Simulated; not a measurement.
# Single-point calculation of BaO

System: BaO (Fm-3m, 2 atoms in the cell).
Method: DFT, PBEsol, plane waves, PAW, spin-orbit coupling.

The structure was built on a prototype by a generator; it need not be a known phase.

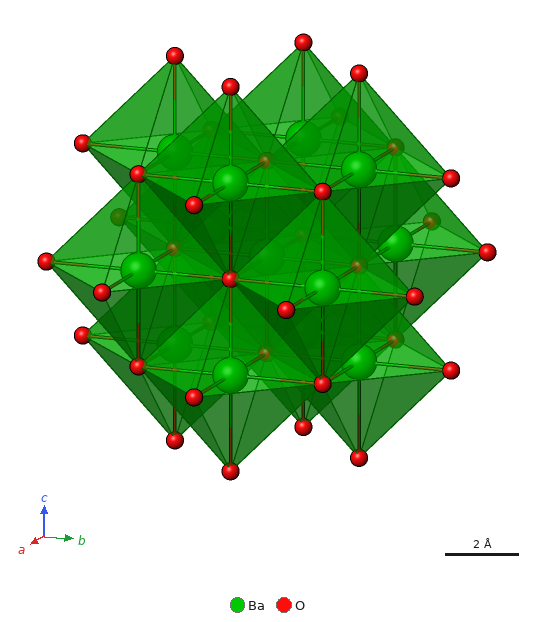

Figure 1. The structure (polyhedral view of the cell 4 times as large as that of the calculation, set on its symmetry axes, seen slightly off an axis; polyhedra are completed across the faces of the cell). An atom can appear more than once, as a periodic image.

### The input
```yaml
crystal:
  lattice:
    - [0.0, 2.7500011019, 2.7500011019]
    - [2.7500011019, 0.0, 2.7500011019]
    - [2.7500011019, 2.7500011019, 0.0]
  atoms:
    - { symbol: Ba, position: [0.5, 0.5, 0.5] }
    - { symbol: O, position: [0.0, 0.0, 0.0] }
basis:
  ecutwfc: 420
  ecutrho_ratio: 4
kpoints:
  mp_grid: { grid: [8, 8, 8] }
hamiltonian:
  xc: pbesol
scf:
  occupations: { method: methfessel_paxton, width: 0.15 }
  mixing: { algorithm: msr1, beta: 0.7, ndim: 16 }
output:
  forces: true
  stress: true
magnetization:
  noncollinear: true
  spin_orbit: true
```

Launched with:
```bash
dft run input.yaml --threads 4 --pin off --max-ram 9216MiB --backend cpu --events-out ev --progress --plain --runs-dir out
```

### What the program printed
```
Engine: dft, aarch64-unknown-linux-gnu
Pseudopotentials: kind: paw_fr
Pseudopotential: Ba, paw_fr, valence charge 10, recommended cutoff 420 eV (normal), Ba.paw#standard-fr
Pseudopotential: O, paw_fr, valence charge 6, recommended cutoff 420 eV (normal), O.paw#standard-fr
Functional definition: PBEsol
  exchange = pbesol_x
  correlation = pbesol_c
non-collinear run that drives no moment, with spin-orbit: no starting moment large enough to seed its density (crystal.atoms[].spin), no starting occupations that ask for one, no magnetisation constraint and no magnetic field, so the semilocal B_xc is pinned to zero
Crystal: 2 atoms, lattice volume = 41.594 Å³
Basis set: ecut = 420 eV, 869 PW (Γ), exchange–correlation on 54×54×54 points (8 copies of the dense FFT grid, shifted against one another)
Bands: 24, of which v1, the nominal top of the filled ones, is band 16 counted from 1 (15 counted from 0)
Symmetry: 48 space group operations + 48 with time reversal
Magnetic group: BNS 225.117 (UNI 1619), of the structure as read, at distance tolerance 3.5e-5 Å
k-points: 29 of 512
Projection manifold: j_resolved (fully-relativistic pseudo-atomic orbitals)
Non-local potential: Ba, projectors of the file, l = 0: 3, l = 1: 4, l = 2: 4, l = 3: 4
Non-local potential: O, projectors of the file, l = 0: 2, l = 1: 4, l = 2: 2
PAW form: soft (Blöchl's): semilocal exchange-correlation on the pseudo side does not see the compensation charge
PAW frozen core: Ba, regenerated for the run's functional, and the local potential with it (the file was generated under x = pbe(κ = 0.804, μ = 0.2195149727645171), c = pbe(β = 0.06672455060314922))
PAW frozen core: O, regenerated for the run's functional, and the local potential with it (the file was generated under x = pbe(κ = 0.804, μ = 0.2195149727645171), c = pbe(β = 0.06672455060314922))
PAW one-centre angular grid: Ba, 194 points (default); XC on 64 Gauss nodes
PAW one-centre angular grid: O, 110 points (default); XC on 64 Gauss nodes
Initial density: superposition of atomic densities (chi_scale 0.1, normalization cell, long waves kept (reshape's long-wave potential 0.00 eV rms))
Initial wavefunctions: pseudopotential atomic-orbital guess
Functional: x = pbesol(κ = 0.804, μ = 0.12345679012345678), c = pbesol(β = 0.046)
SCF iter   1: F=—  HF=-6431.471086 eV  |F-HF|=—  |Δ(HF+E_count)|=         —  Δρ=1.06e-1  dr2=4.15e0  dr2_m=0.00e0 (ungated)  ethr=3.10e-3  |M|=0.00e0 ∫|m|=0.00e0 μB  |m|>n=0.0e0 m-floor=0.0e0 τ_xc=0.0e0  β_m=0.70  ⟨swp⟩=10.0  Hψ=2473  notcnv=0
preconditioner: auto → none  [insulator: Δε(μ)=0.508 eV  Ē_g=12.829 eV  σ=0.150 eV  W_gap=1.04  n_scr=14 (ndim 16)  ℏωp=21.5 eV  f_vac=0.000  D(μ)=-0.01/eV (n_scr^D=0)  ε∞_Penn≈3.8]
SCF iter   2: F=—  HF=-6434.172299 eV  |F-HF|=—  |Δ(HF+E_count)|=    2.70e0  S|Δr|=    0.00e0  Δρ=1.82e-1  dr2=1.32e1  dr2_m=0.00e0 (ungated)  ethr=3.10e-3  |M|=0.00e0 ∫|m|=0.00e0 μB  |m|>n=0.0e0 m-floor=0.0e0 τ_xc=0.0e0  β_m=0.44  ⟨swp⟩=4.1  Hψ=994  notcnv=0  defer=94  recentre
SCF iter   3: F=—  HF=-6430.742297 eV  |F-HF|=—  |Δ(HF+E_count)|=    3.43e0  S|Δr|=    0.00e0  Δρ=1.32e-2  dr2=9.56e-2  dr2_m=0.00e0 (ungated)  ethr=3.10e-3  |M|=0.00e0 ∫|m|=0.00e0 μB  |m|>n=0.0e0 m-floor=0.0e0 τ_xc=0.0e0  β_m=0.74  ⟨swp⟩=3.8  Hψ=770  notcnv=0  defer=98
SCF iter   4: F=—  HF=-6430.813587 eV  |F-HF|=—  |Δ(HF+E_count)|=   7.13e-2  S|Δr|=    0.00e0  Δρ=2.06e-2  dr2=2.54e-1  dr2_m=0.00e0 (ungated)  ethr=5.98e-4  |M|=0.00e0 ∫|m|=0.00e0 μB  |m|>n=0.0e0 m-floor=0.0e0 τ_xc=0.0e0  β_m=0.62  ⟨swp⟩=2.8  Hψ=765  notcnv=0  defer=94  recentre
SCF iter   5: F=—  HF=-6430.756509 eV  |F-HF|=—  |Δ(HF+E_count)|=   5.71e-2  S|Δr|=    0.00e0  Δρ=3.64e-3  dr2=4.60e-3  dr2_m=0.00e0 (ungated)  ethr=5.98e-4  |M|=0.00e0 ∫|m|=0.00e0 μB  |m|>n=0.0e0 m-floor=0.0e0 τ_xc=0.0e0  β_m=0.81  ⟨swp⟩=2.5  Hψ=636  notcnv=0  defer=88
SCF iter   6: F=—  HF=-6430.758453 eV  |F-HF|=—  |Δ(HF+E_count)|=   1.94e-3  S|Δr|=    0.00e0  Δρ=7.28e-4  dr2=3.06e-4  dr2_m=0.00e0 (ungated)  ethr=2.88e-5  |M|=0.00e0 ∫|m|=0.00e0 μB  |m|>n=0.0e0 m-floor=0.0e0 τ_xc=0.0e0  β_m=0.72  ⟨swp⟩=2.7  Hψ=517  notcnv=0  defer=88
SCF iter   7: F=—  HF=-6430.758598 eV  |F-HF|=—  |Δ(HF+E_count)|=   1.45e-4  S|Δr|=    0.00e0  Δρ=1.46e-4  dr2=1.07e-5  dr2_m=0.00e0 (ungated)  ethr=1.91e-6  |M|=0.00e0 ∫|m|=0.00e0 μB  |m|>n=0.0e0 m-floor=0.0e0 τ_xc=0.0e0  β_m=0.86  ⟨swp⟩=2.4  Hψ=466  notcnv=0  defer=88
SCF iter   8: F=—  HF=-6430.758598 eV  |F-HF|=—  |Δ(HF+E_count)|=   6.52e-7  S|Δr|=    0.00e0  Δρ=1.01e-5  dr2=4.03e-8  dr2_m=0.00e0 (ungated)  ethr=6.25e-10  |M|=0.00e0 ∫|m|=0.00e0 μB  |m|>n=0.0e0 m-floor=0.0e0 τ_xc=0.0e0  β_m=0.91  ⟨swp⟩=3.9  Hψ=1540  notcnv=0
SCF iter   9: F=-6430.758599 eV  HF=-6430.758599 eV  |F-HF|=1.58e-8  |Δ(HF+E_count)|=   4.95e-8  S|Δr|=    0.00e0  Δρ=5.45e-6  dr2=2.08e-8  dr2_m=0.00e0 (ungated)  ethr=2.52e-10  |M|=0.00e0 ∫|m|=0.00e0 μB  |m|>n=0.0e0 m-floor=0.0e0 τ_xc=0.0e0  ⟨swp⟩=1.8  Hψ=1106  notcnv=0
SCF 1 converged in 9 iterations: F = -6430.758599 eV  dr2 = 2.08e-8
  greatest PAW one-centre occupation: 0.955 electrons in one spin orbital (limit 2), on the Ba atom at site 0 (counted from 0), in its partial waves of l = 0
```

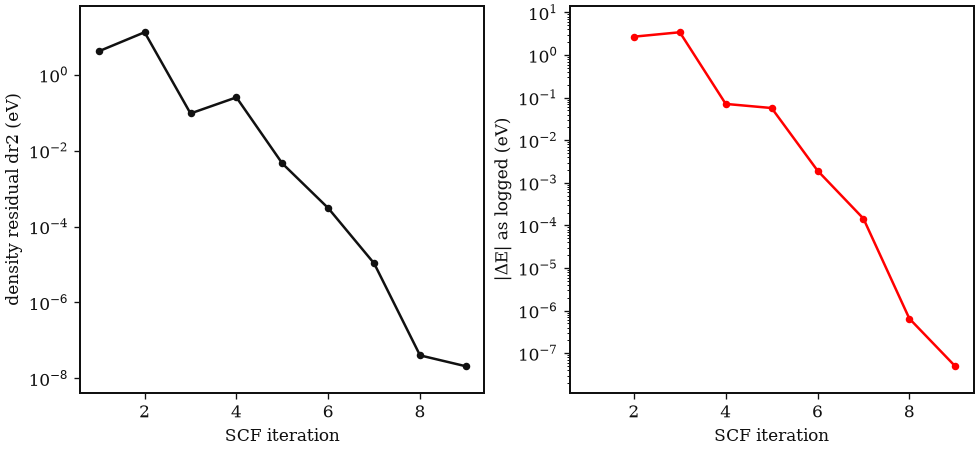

Figure 2. Convergence of the self-consistent field: density residual dr2 and size of the energy change against the SCF iteration. The residual falls unevenly and jumps up by a factor of two or more 2 times on the way down.

```
SCF converged after 9 iterations
Stability not checked: this state was not tested for a lower state beside it, because cold or Methfessel-Paxton smearing, or corrected tetrahedra, fill the levels in a way that the test cannot read (fill_not_monotonic; see scf.lower_state_search)
Magnetization: |M| = 0.0000 μB,  M = (+0.0000, +0.0000, +0.0000) μB
Absolute magnetization: 0.0000 μB (∫|m|)
  site 0: m = (+0.0000, +0.0000, +0.0000) μB, |m| = 0.0000 μB  (R = 1.13 Å)
  site 1: m = (+0.0000, +0.0000, +0.0000) μB, |m| = 0.0000 μB  (R = 1.13 Å)
Free energy (F): -6430.758599 eV
Harris-Foulkes:  -6430.758599 eV  (|F-HF|=1.58e-8)
Internal energy: -6430.758599 eV  (E = F + TS)
E sigma→0 (E₀):  -6430.758599 eV
Fermi energy:    9.661196 eV
Step filling:    the computed levels leave a gap of 1.8152 eV = 12.1 smearing widths at the electron count; against every level under it full and every level over it empty, smearing changes F+E_penalty+E_count by +6.08e-17 meV and its σ→0 estimate by -1.07e-15 meV
--- Per-component energies (eV) ---
  E_band       = -12.932549
  E_kinetic    = 344.585236
  E_local      = -552.382180  (includes V_loc(G=0)·N_el)
  E_nonlocal   = 106.639915
  E_hartree    = 195.952471
  E_xc         = -241.526818
  E_vxc        = -231.415649  (∫ρ·V_xc dr)
  E_paw        = -5296.782568  (= ΣΔE_a)
  E_vpaw       = -72.264285  (= ΣTr[D̂ρ^β])
  E_aug_tail   = 0.002395  (compensation charges beyond the density's cutoff)
  E_ewald      = -987.434595
  E_core_change = 0.187546  (= ΣΔE_core)
  E_smearing   = 0.000000  (= −TS)
  E_closure    = -0.000000  (closes the sum)
  Σ components = -6430.758599   (vs F -6430.758599, Δ=0.00e0)
--- Forces (eV/Å), atoms counted from 1 ---
  atom   1  Ba     0.00000000    -0.00000000    -0.00000000
  atom   2  O      0.00000000    -0.00000000     0.00000000
  max |Σ_I F_I| component: 8.15e-30 eV/Å
--- Stress (GPa, compression-positive) ---
       -0.450008       0.000000       0.000000
       -0.000000      -0.450008       0.000000
       -0.000000      -0.000000      -0.450008
  P = ⅓ Tr σ = -0.4500 GPa (-4.500 kbar)
```

### Results in brief

```csv
quantity,value
outcome,converged
space group (tolerance 0.01 Å),Fm-3m (225)
electrons treated,16
free energy,−6430.7586 eV
Fermi energy,9.661 eV
net moment of the cell,0.00 μB
integrated absolute moment,0.00 μB
pressure,−0.45 GPa
largest force (length of the vector),under 0.001 eV/Å
hardware,"4 threads of Arm Neoverse V2, 24 GiB of memory available, shared host"
wall time,2.2 s (CPU time 7.3 s)
peak memory,0.46 GiB
```

Settings chosen away from the usual ones: scf.mixing.algorithm = "msr1", scf.mixing.beta = 0.7, scf.mixing.ndim = 16, scf.occupations.method = "methfessel_paxton", scf.occupations.width = 0.15.
